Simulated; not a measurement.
**Stack of 1T-ZrSSe under alpha-Ga2S3 ferroelectric layer, upper layer turned by 180° in a perpendicular field**

Aim: how the stack of 1T-ZrSSe under alpha-Ga2S3 ferroelectric layer, upper layer turned by 180° screens a field along its normal, and what the field does to its bands. A positive field points along +c.

Main program and level: unnamed code; plane-wave DFT, PBE-D3(BJ), built-in PAW.

### 1. The structure

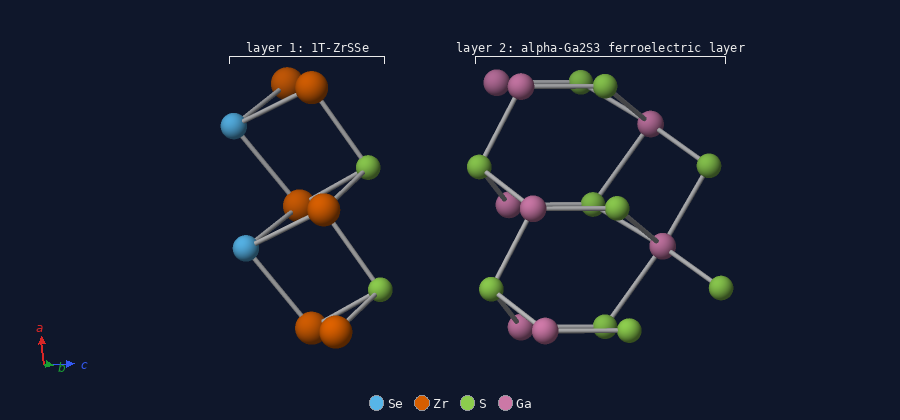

The cell as given, from the side, with the c axis across the page (selenium blue, zirconium orange, sulfur green, gallium pink). 2×1×1 cells are drawn. Some periodic images of atoms are drawn too.

The cell holds 8 atoms: 1 Se, 1 Zr, 4 S and 2 Ga. Cell: a = 3.695 Å, b = 3.695 Å, c = 56.007 Å, α = 90.0°, β = 90.0°, γ = 120.0°. Regions: layer 1: 1T-ZrSSe, 3 atoms (1 Se, 1 Zr and 1 S); layer 2: alpha-Ga2S3 ferroelectric layer, 5 atoms (3 S and 2 Ga). Vacuum lies along c.

### 2. Relaxing the slab

The starting cell is a guess, so the in-plane lattice and the atoms are relaxed first, with the slab cut off from its images along the normal.

File input.yaml:

```yaml
crystal:
  lattice:
    - [3.695, 0.0, 0.0]
    - [-1.8475, 3.199963867, 0.0]
    - [0.0, 0.0, 56.0065432647]
  atoms:
    - { symbol: Se, position: [0.6666666667, 0.3333333333, 0.3883474811] }
    - { symbol: Zr, position: [0.0, 0.0, 0.4200345058] }
    - { symbol: S, position: [0.3333333333, 0.6666666667, 0.4473094806] }
    - { symbol: S, position: [0.3333333333, 0.6666666667, 0.5008746504] }
    - { symbol: Ga, position: [0.0, 0.0, 0.5210063092] }
    - { symbol: S, position: [0.0, 0.0, 0.5615372877] }
    - { symbol: Ga, position: [0.6666666667, 0.3333333333, 0.5893336982] }
    - { symbol: S, position: [0.3333333333, 0.6666666667, 0.6116525189] }
  periodic: [true, true, false]
kpoints:
  mp_grid: { grid: [12, 12, 1] }
hamiltonian:
  xc: pbe
  dispersion: d3bj
scf:
  occupations: { method: fermi_dirac, width: 0.05 }
  convergence: { dr2_threshold: 1.0e-09 }
relax:
  f_tol: 0.004
  max_steps: 90
  cell: {}
output:
  write_potential: true
  write_density: true
  volumetric_format: npy
```

Started as:

```console
dft run input.yaml --threads 4 --pin off --max-ram 8192MiB --backend cpu --events-out ev --progress --plain --runs-dir out
```

Numbers of over 12 decimals in the logs are rounded to 6 here.

Output:

```text
Warning: relax.cell: scf.convergence.dr2_threshold = 1e-9 eV is looser than the 1.57932820611e-10 eV advised for a relaxation that steers and ends on the stress (1e-10 eV for each atom of the cell: 8, times the square of relax.cell.stress_2d_tol = 0.05 N/m over 22.5 Å (the atoms' height at the walk's start and 5 Å past either face), 2.222e-2 GPa, over a crystal's default 0.05). What an SCF threshold leaves in a stress goes as its square root, and in the free energy as the threshold itself, and one threshold admits the most on a small cell: [figures from the program's tests cut] Set scf.convergence.dr2_threshold to 1.57932820611e-10 eV or tighter. [rest of the remark cut]
Engine: dft, aarch64-unknown-linux-gnu
Pseudopotentials: kind: paw
Pseudopotential: Se, paw, valence charge 16, recommended cutoff 420 eV (normal), Se.paw
Pseudopotential: Zr, paw, valence charge 12, recommended cutoff 420 eV (normal), Zr.paw
Pseudopotential: S, paw, valence charge 6, recommended cutoff 420 eV (normal), S.paw
Pseudopotential: Ga, paw, valence charge 13, recommended cutoff 420 eV (normal), Ga.paw
Functional definition: PBE
  parameter kappa = 0.804
  parameter beta = 0.066725
  exchange = pbe_x(kappa = kappa, mu = beta*pi^2/3)
  correlation = pbe_c(beta = beta)
Crystal: 8 atoms, lattice volume = 662.214 Å³
Basis set: ecut = 420 eV, 13015 PW (Γ), exchange–correlation on 50×50×750 points (8 copies of the dense FFT grid, shifted against one another)
Bands: 47, of which v1, the nominal top of the filled ones, is band 39 counted from 1 (38 counted from 0)
Symmetry: 6 space group operations
Space group: P3m1 (ITA 156), of the structure as read, at distance tolerance 8.7e-5 Å
k-points: 19 of 144 (time reversal used)
Non-local potential: Se, projectors of the file, l = 0: 2, l = 1: 2, l = 2: 3, l = 3: 1
Non-local potential: Zr, projectors of the file, l = 0: 3, l = 1: 2, l = 2: 2, l = 3: 2
Non-local potential: S, projectors of the file, l = 0: 2, l = 1: 2, l = 2: 2
Non-local potential: Ga, projectors of the file, l = 0: 2, l = 1: 2, l = 2: 3, l = 3: 1
PAW form: soft (Blöchl's): semilocal exchange-correlation on the pseudo side does not see the compensation charge
PAW one-centre angular grid: Se, 590 points (default); XC on 64 Gauss nodes
PAW one-centre angular grid: Zr, 590 points (default); XC on 64 Gauss nodes
PAW one-centre angular grid: S, 110 points (default); XC on 64 Gauss nodes
PAW one-centre angular grid: Ga, 590 points (default); XC on 64 Gauss nodes
Initial density: superposition of atomic densities (neutral atoms: chi_scale 0, normalization atom), corrected by the library's trained network
Initial wavefunctions: pseudopotential atomic-orbital guess
Functional: x = pbe(κ = 0.804, μ = 0.219515), c = pbe(β = 0.066725)
SCF iter   1: F=—  HF=-20836.280532 eV  |F-HF|=—  |Δ(HF+E_count)|=         —  Δρ=9.68e-4  dr2=1.41e-1  ethr=1.77e-3  ⟨swp⟩=15.2  Hψ=5632  notcnv=0  defer=2
preconditioner: auto → LDOS  [insulator: Δε(μ)=0.262 eV  Ē_g=11.339 eV  σ=0.050 eV  W_gap=0.85  n_scr=34 (ndim 8)  ℏωp=11.2 eV  f_vac=0.712  D(μ)=0.11/eV (n_scr^D=2)  ε∞_Penn≈2.0  β→1.0]
SCF iter   2: F=—  HF=-20836.895647 eV  |F-HF|=—  |Δ(HF+E_count)|=   6.15e-1  Δρ=1.26e-2  dr2=6.34e1  ethr=1.81e-4  ⟨swp⟩=4.5  Hψ=2069  notcnv=0  defer=28  recentre
SCF iter   3: F=—  HF=-20836.275879 eV  |F-HF|=—  |Δ(HF+E_count)|=   6.20e-1  Δρ=7.22e-4  dr2=1.11e-1  ethr=1.81e-4  ⟨swp⟩=4.1  Hψ=1664  notcnv=0  defer=21
SCF iter   4: F=—  HF=-20836.273510 eV  |F-HF|=—  |Δ(HF+E_count)|=   2.37e-3  Δρ=6.44e-4  dr2=1.05e-1  ethr=1.43e-4  ⟨swp⟩=1.6  Hψ=1101  notcnv=0  defer=20
SCF iter   5: F=—  HF=-20836.269254 eV  |F-HF|=—  |Δ(HF+E_count)|=   4.26e-3  Δρ=4.14e-4  dr2=6.23e-2  ethr=1.34e-4  ⟨swp⟩=1.5  Hψ=898  notcnv=0  defer=20
SCF iter   6: F=—  HF=-20836.266997 eV  |F-HF|=—  |Δ(HF+E_count)|=   2.26e-3  Δρ=3.39e-4  dr2=4.41e-2  ethr=7.99e-5  ⟨swp⟩=1.6  Hψ=950  notcnv=0  defer=20
SCF iter   7: F=—  HF=-20836.264447 eV  |F-HF|=—  |Δ(HF+E_count)|=   2.55e-3  Δρ=2.55e-4  dr2=2.46e-2  ethr=5.66e-5  ⟨swp⟩=1.6  Hψ=961  notcnv=0  defer=20
SCF iter   8: F=—  HF=-20836.263137 eV  |F-HF|=—  |Δ(HF+E_count)|=   1.31e-3  Δρ=1.97e-4  dr2=1.29e-2  ethr=3.16e-5  ⟨swp⟩=1.5  Hψ=1121  notcnv=0  defer=32
SCF iter   9: F=—  HF=-20836.262115 eV  |F-HF|=—  |Δ(HF+E_count)|=   1.02e-3  Δρ=1.22e-4  dr2=5.28e-3  ethr=1.66e-5  ⟨swp⟩=1.7  Hψ=1008  notcnv=0  defer=32
SCF iter  10: F=—  HF=-20836.261612 eV  |F-HF|=—  |Δ(HF+E_count)|=   5.03e-4  Δρ=8.23e-5  dr2=1.65e-4  ethr=6.77e-6  ⟨swp⟩=2.3  Hψ=1143  notcnv=0  defer=32
SCF iter  11: F=—  HF=-20836.261617 eV  |F-HF|=—  |Δ(HF+E_count)|=   5.07e-6  Δρ=2.91e-5  dr2=1.42e-4  ethr=2.11e-7  ⟨swp⟩=2.9  Hψ=1623  notcnv=0  defer=32
SCF iter  12: F=—  HF=-20836.261603 eV  |F-HF|=—  |Δ(HF+E_count)|=   1.45e-5  Δρ=1.17e-5  dr2=4.10e-6  ethr=1.82e-7  ⟨swp⟩=2.1  Hψ=955  notcnv=0  defer=32
SCF iter  13: F=—  HF=-20836.261511 eV  |F-HF|=—  |Δ(HF+E_count)|=   9.14e-5  Δρ=5.38e-6  dr2=6.52e-7  ethr=5.26e-9  ⟨swp⟩=2.8  Hψ=1532  notcnv=0  defer=32
SCF iter  14: F=—  HF=-20836.261511 eV  |F-HF|=—  |Δ(HF+E_count)|=   1.76e-8  Δρ=1.77e-6  dr2=1.62e-7  ethr=8.36e-10  ⟨swp⟩=2.7  Hψ=1403  notcnv=0  defer=32
SCF iter  15: F=—  HF=-20836.261511 eV  |F-HF|=—  |Δ(HF+E_count)|=   2.04e-9  Δρ=8.52e-7  dr2=1.97e-8  ethr=2.08e-10  ⟨swp⟩=2.7  Hψ=1388  notcnv=0  defer=32
SCF iter  16: F=—  HF=-20836.261511 eV  |F-HF|=—  |Δ(HF+E_count)|=   1.83e-9  Δρ=3.40e-7  dr2=1.99e-9  ethr=2.52e-11  ⟨swp⟩=2.8  Hψ=1655  notcnv=0  defer=33
SCF iter  17: F=-20836.261511 eV  HF=-20836.261511 eV  |F-HF|=9.68e-10  |Δ(HF+E_count)|=   2.42e-9  Δρ=1.37e-7  dr2=1.28e-10  ethr=1.28e-12  ⟨swp⟩=10.6  Hψ=6836  notcnv=0
SCF 1 converged in 17 iterations: F = -20836.261511 eV  dr2 = 1.28e-10
  greatest PAW one-centre occupation: 1.000 electrons in one spin orbital (limit 2), on the Se atom at site 0 (counted from 0), in its partial waves of l = 2
relax step   1: F+E_penalty+E_count = -20836.26151116 eV  Δ(F+E_penalty+E_count) = +0.000e0 eV  max|allowed force component| = 1.621e0 eV/Å  Δτ_max = 0.0000 Å  P = -7.843 N/m  Ω = 662.214 Å³  fix = [c, alpha, beta]  reactions: c -0.000 N/m  (17 SCF iters, accepted)
Crystal: 8 atoms, lattice volume = 654.736 Å³
Basis set: ecut = 420 eV, 12763 PW (Γ), exchange–correlation on 50×50×750 points (8 copies of the dense FFT grid, shifted against one another)
Initial density: handed on by an earlier stage of this run
Initial wavefunctions: those handed on with the density
iter 1 solved again at ethr=2.84e-4 eV; its pass at ethr=3.10e-3 eV (dr2=2.22e-1 eV) is discarded
[...]
SCF iter  14: F=-20836.697530 eV  HF=-20836.697530 eV  |F-HF|=4.33e-10  |Δ(HF+E_count)|=  9.64e-10  Δρ=1.63e-7  dr2=9.50e-10  ethr=1.28e-12  ⟨swp⟩=9.9  Hψ=7495  notcnv=0
SCF 3 converged in 14 iterations: F = -20836.697530 eV  dr2 = 9.50e-10
relax step   3: F+E_penalty+E_count = -20836.69752984 eV  Δ(F+E_penalty+E_count) = -7.470e-2 eV  max|allowed force component| = 2.151e-1 eV/Å  Δτ_max = 0.1934 Å  P = -1.320 N/m  Ω = 648.492 Å³  energy of the carried Pulay correction = +5.374e-4 eV  fix = [c, alpha, beta]  reactions: c -0.000 N/m  (14 SCF iters, accepted)
[...]
relax step   4: F+E_penalty+E_count = -20836.70492625 eV  Δ(F+E_penalty+E_count) = -7.396e-3 eV  max|allowed force component| = 6.069e-2 eV/Å  Δτ_max = 0.0132 Å  P = -0.027 N/m  Ω = 642.537 Å³  energy of the carried Pulay correction = +7.742e-4 eV  fix = [c, alpha, beta]  reactions: c -0.000 N/m  (12 SCF iters, accepted)
[...]
relax step   5: F+E_penalty+E_count = -20836.70542443 eV  Δ(F+E_penalty+E_count) = -4.982e-4 eV  max|allowed force component| = 2.654e-2 eV/Å  Δτ_max = 0.0274 Å  P = +0.000 N/m  Ω = 642.105 Å³  energy of the carried Pulay correction = +7.915e-4 eV  fix = [c, alpha, beta]  reactions: c +0.000 N/m  (12 SCF iters, accepted)
[...]
relax step   6: F+E_penalty+E_count = -20836.70549588 eV  Δ(F+E_penalty+E_count) = -7.145e-5 eV  max|allowed force component| = 6.275e-3 eV/Å  Δτ_max = 0.0069 Å  P = +0.011 N/m  Ω = 642.212 Å³  energy of the carried Pulay correction = +7.872e-4 eV  fix = [c, alpha, beta]  reactions: c +0.000 N/m  (11 SCF iters, accepted)
[...]
relax step   7: F+E_penalty+E_count = -20836.70549741 eV  Δ(F+E_penalty+E_count) = -1.531e-6 eV  max|allowed force component| = 2.586e-3 eV/Å  Δτ_max = 0.0006 Å  P = +0.004 N/m  Ω = 642.253 Å³  energy of the carried Pulay correction = +7.856e-4 eV  fix = [c, alpha, beta]  reactions: c +0.000 N/m  (8 SCF iters, accepted)
Initial wavefunctions: pseudopotential atomic-orbital guess (no wavefunctions were taken with the density)
iter 1 solved again at ethr=1.06e-7 eV; its pass at ethr=3.10e-3 eV (dr2=8.31e-5 eV) is discarded
SCF iter   1: F=—  HF=-20836.704676 eV  |F-HF|=—  |Δ(HF+E_count)|=         —  Δρ=1.58e-5  dr2=4.37e-7  ethr=1.06e-7  ⟨swp⟩=6.1  Hψ=9902  notcnv=0
preconditioner: auto → LDOS  [insulator: Δε(μ)=0.406 eV  Ē_g=11.459 eV  σ=0.050 eV  W_gap=0.96  n_scr=34 (ndim 8)  ℏωp=11.3 eV  f_vac=0.713  D(μ)=0.07/eV (n_scr^D=2)  ε∞_Penn≈2.0  β→1.0]
SCF iter   2: F=—  HF=-20836.704658 eV  |F-HF|=—  |Δ(HF+E_count)|=   1.80e-5  Δρ=1.12e-5  dr2=4.18e-7  ethr=5.61e-10  ⟨swp⟩=3.7  Hψ=2371  notcnv=0
SCF iter   3: F=—  HF=-20836.704658 eV  |F-HF|=—  |Δ(HF+E_count)|=   3.98e-7  Δρ=5.69e-6  dr2=2.62e-7  ethr=5.36e-10  ⟨swp⟩=2.3  Hψ=1687  notcnv=0
SCF iter   4: F=—  HF=-20836.704658 eV  |F-HF|=—  |Δ(HF+E_count)|=   1.50e-7  Δρ=2.12e-6  dr2=7.05e-8  ethr=3.36e-10  ⟨swp⟩=2.9  Hψ=1806  notcnv=0
SCF iter   5: F=—  HF=-20836.704658 eV  |F-HF|=—  |Δ(HF+E_count)|=   2.19e-8  Δρ=4.14e-7  dr2=4.26e-9  ethr=9.04e-11  ⟨swp⟩=2.8  Hψ=1704  notcnv=0
SCF iter   6: F=-20836.704658 eV  HF=-20836.704658 eV  |F-HF|=2.98e-10  |Δ(HF+E_count)|=  7.13e-10  Δρ=1.53e-7  dr2=9.09e-10  ethr=1.28e-12  ⟨swp⟩=13.9  Hψ=8260  notcnv=0
SCF 8 converged in 6 iterations: F = -20836.704658 eV  dr2 = 9.09e-10
relax step   8: F+E_penalty+E_count = -20836.70465770 eV  Δ(F+E_penalty+E_count) = +8.397e-4 eV  max|allowed force component| = 2.641e-3 eV/Å  Δτ_max = 0.0000 Å  P = +0.007 N/m  Ω = 642.253 Å³  fix = [c, alpha, beta]  reactions: c +0.000 N/m  stress off target by 7.00e-3 N/m on what of the cell is left free  SCF on the basis re-selected at this cell (its energy is not comparable with the rows above)  (6 SCF iters)
basis re-selected at this cell: Δ(F+E_penalty+E_count) = +8.397e-4 eV, ΔP = +0.003 N/m vs the last step (what re-selecting the basis moved, of the pressure what is left beyond the Pulay correction that the steps carried, after the strain that the cell walked since its last selection, with what the two solves' SCF thresholds leave and, on support functions, any second-order correction that the steps lacked; it is no m [...]
WARN: The output density's exchange-correlation potential varies sharply where the density is thin. Do not read a vacuum level from v_tot or v_xc, or from such a field of the output density. On a cell that repeats whose density bears no net charge and no dipole along the vacuum's axis use v_es (v_loc + v_h of the components); under efield.dipole_correction with no amplitude use v_es + v_field, which holds any externa [...]
SCF converged after 6 iterations
Free energy (F): -20836.704658 eV
Harris-Foulkes:  -20836.704658 eV  (|F-HF|=2.98e-10)
Internal energy: -20836.703613 eV  (E = F + TS)
E sigma→0 (E₀):  -20836.704135 eV
Entropy (-TS):   -0.001045 eV (-0.131 meV/atom)
Fermi energy:    -6.024413 eV
--- Per-component energies (eV) ---
  E_band       = -1713.482748
  E_kinetic    = 1110.331512
  E_local      = -429267.751201  (includes V_loc(G=0)·N_el)
  E_nonlocal   = 451.502514
  E_hartree    = 213730.462346
  E_xc         = -791.767400
  E_vxc        = -754.014785  (∫ρ·V_xc dr)
  E_paw        = -11250.427622  (= ΣΔE_a)
  E_vpaw       = -714.472819  (= ΣTr[D̂ρ^β])
  E_aug_tail   = -0.000771  (compensation charges beyond the density's cutoff)
  E_ewald      = 205183.137162
  E_disp       = -2.190153  (pairwise vdW)
  E_smearing   = -0.001045  (= −TS)
  E_closure    = 0.000000  (closes the sum)
  Σ components = -20836.704658   (vs F -20836.704658, Δ=0.00e0)
--- Forces (eV/Å), atoms counted from 1 ---
  atom   1  Se     0.00000000     0.00000000    -0.00010058
  atom   2  Zr    -0.00000000    -0.00000000    -0.00088984
  atom   3  S      0.00000000    -0.00000000     0.00093663
  atom   4  S      0.00000000     0.00000000    -0.00127347
  atom   5  Ga     0.00000000    -0.00000000     0.00143227
  atom   6  S      0.00000000     0.00000000    -0.00126850
  atom   7  Ga     0.00000000     0.00000000     0.00264148
  atom   8  S      0.00000000    -0.00000000    -0.00147690
  max |Σ_I F_I| component: 1.10e-6 eV/Å
--- 2D stress c σ (N/m, compression-positive) ---
        0.007004      -0.000000      -0.000000
       -0.000000       0.007004      -0.000000
       -0.000000      -0.000000       0.000000
  P = ½ c Tr σ = 0.0070 N/m
--- Band table (eV; the first three rows and the last of 19) ---
  k-point 0: bands = [... 35 lower, -6.4733, -6.4733, -6.2485, -6.2485, -5.0468, -5.0468, -4.6284, -4.3208, ... 4 higher]
  k-point 1: bands = [... 35 lower, -6.8161, -6.6098, -6.5040, -6.3092, -4.9825, -4.7547, -4.3516, -4.0520, ... 4 higher]
  k-point 2: bands = [... 35 lower, -7.1045, -6.9374, -6.9049, -6.2543, -5.1265, -4.2590, -3.9879, -3.6075, ... 4 higher]
  k-point 18: bands = [... 35 lower, -8.4236, -8.3162, -8.0775, -6.5627, -4.1550, -3.8298, -3.6266, -3.6097, ... 4 higher]
  the weakly bound empty levels are not read free of the cell's end (no_gap_told)
--- Relaxed structure (7 steps of the walk, 7 accepted, 1 SCFs on fresh bases) ---
  F+E_penalty+E_count = -20836.70465770 eV   max|allowed force component| = 2.641e-3 eV/Å   (the final SCF, on the basis selected at the relaxed cell)
  cell:  # Å, volume = 642.2535 Å³
    - [3.638887, 4.153223199944096e-18, 0]
    - [-1.819443, 3.151368, 0]
    - [0, 0, 56.0065432647]
  atoms:
    - { symbol: Se, position: [0.666667, 0.333333, 0.387177] }
    - { symbol: Zr, position: [-9.419153660523027e-17, 1.7347234759768086e-17, 0.417052] }
    - { symbol: S, position: [0.333333, 0.666667, 0.442564] }
    - { symbol: S, position: [0.333333, 0.666667, 0.505229] }
    - { symbol: Ga, position: [-9.095205099359005e-17, 1.7347234759768068e-17, 0.523799] }
    - { symbol: S, position: [-9.160713861672133e-17, 1.7347234759768068e-17, 0.563162] }
    - { symbol: Ga, position: [0.666667, 0.333333, 0.590426] }
    - { symbol: S, position: [0.333333, 0.666667, 0.610687] }
```

Wall time 2.8 min (4 threads of Arm Neoverse V1, shared host); peak memory 1.3 GiB.

Relaxation path:

```
step  energy less that of the first step (eV)  largest force component (eV/Å)  volume (Å³)
   1                                   0.0000                          1.6209       662.21
   2                                  -0.3613                          0.6926       654.74
   3                                  -0.4360                          0.2151       648.49
   4                                  -0.4434                          0.0607       642.54
   5                                  -0.4439                          0.0265       642.10
   6                                  -0.4440                          0.0063       642.21
   7                                  -0.4440                          0.0026       642.25
  8*                                  -0.4431                          0.0026       642.25
```

Relaxation steps marked * repeat the geometry before them on a plane-wave basis chosen anew for their cell, so energy and pressure can jump there.

The run keeps the 6 symmetry operations that it works with, so distortions that break them were not tested.

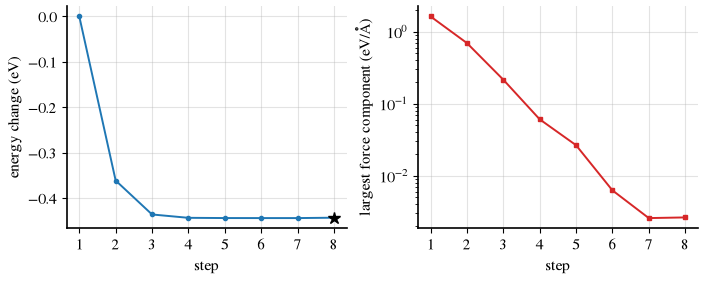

Energy and largest force along the relaxation. Stars mark steps on a basis chosen anew.

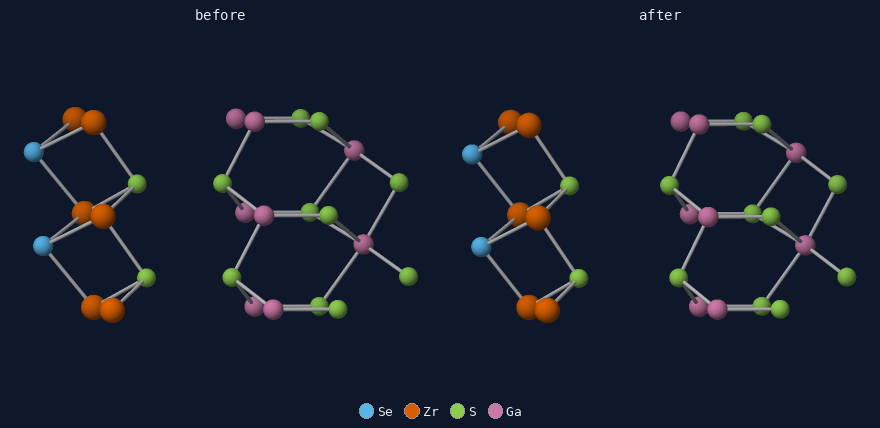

Before and after, at one scale.

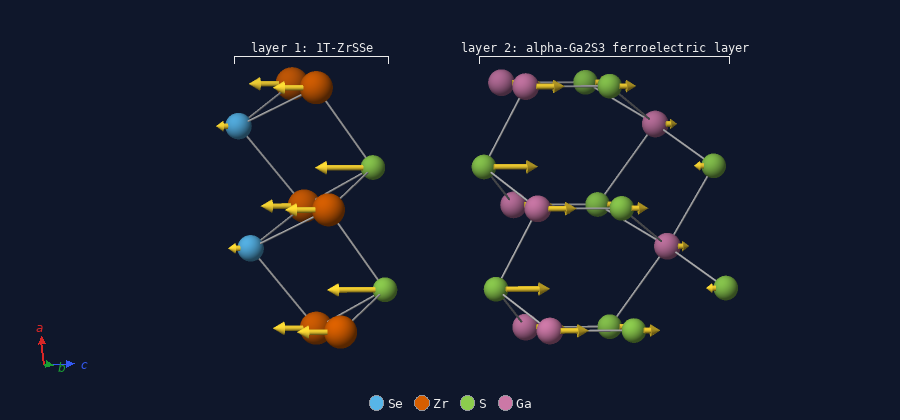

Displacements in the relaxation, exaggerated, measured against the changing cell; the longest in the cell stands for 0.27 Å. 2×1×1 cells are drawn. Some periodic images of atoms are drawn too.

```
cell as run  before  after  change
      a (Å)   3.695  3.639  -1.5 %
      b (Å)   3.695  3.639  -1.5 %
```

The atoms that moved most (Å, along periodic axes as changes of fractional coordinates times the final cell, across vacuum about the mean position):

```
atom     dx     dy      dz  length
  S3  0.000  0.000  -0.266   0.266
  S4  0.000  0.000   0.244   0.244
 Zr2  0.000  0.000  -0.167   0.167
 Ga5  0.000  0.000   0.156   0.156
  S6  0.000  0.000   0.091   0.091
 Se1  0.000  0.000  -0.066   0.066
 Ga7  0.000  0.000   0.061   0.061
  S8  0.000  0.000  -0.054   0.054
```

Numbers from this step:

* energy at zero smearing: -20836.7041 eV

The lattice constant a goes from 3.695 to 3.639 Å.

(Continued in part 2 of 2.)

[Logs are printed without paths, hosts, clocks, repeated set-up lines and the standing remarks that a program may print on its own settings, such as how far it seeks lower states.]

[Hosts, paths, dates, database ids (printed as entryN), source tags and the programs' standing remarks are cut or masked in the printed files.]

[Maps of the electrostatic potential energy from the program leave out the sawtooth potential of an applied field or a dipole correction, so their vacuum need not be flat; planar profiles and work functions include it.]
